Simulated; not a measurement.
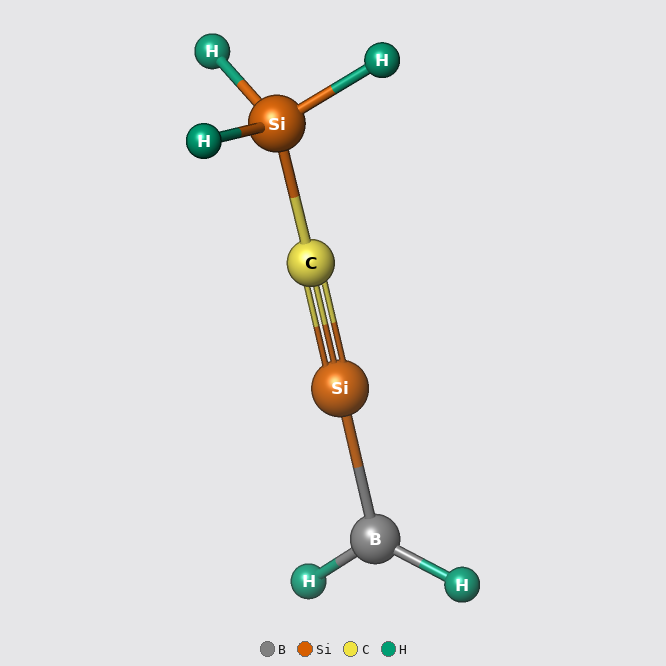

The geometry was computed by an optimisation with PBE0-D4/def2-TZVP. No frequency run is at hand to confirm it as a minimum. Method: RKS PBE0-D4/def2-TZVPP.

What is the dispersion correction?

Answer. −15.8 kJ/mol.

Estimate the HOMO energy (Kohn–Sham orbital).

Answer. −6.83 eV.

What is the LUMO energy (Kohn–Sham orbital)?

Answer. −3.79 eV.

Time and hardware: the PBE0-D4/def2-TZVPP run behind this (9 atoms in its input) took 3.1 s of wall time on 2 threads of Arm Neoverse V2. The host was shared, so the time is rough. The program was a development build.
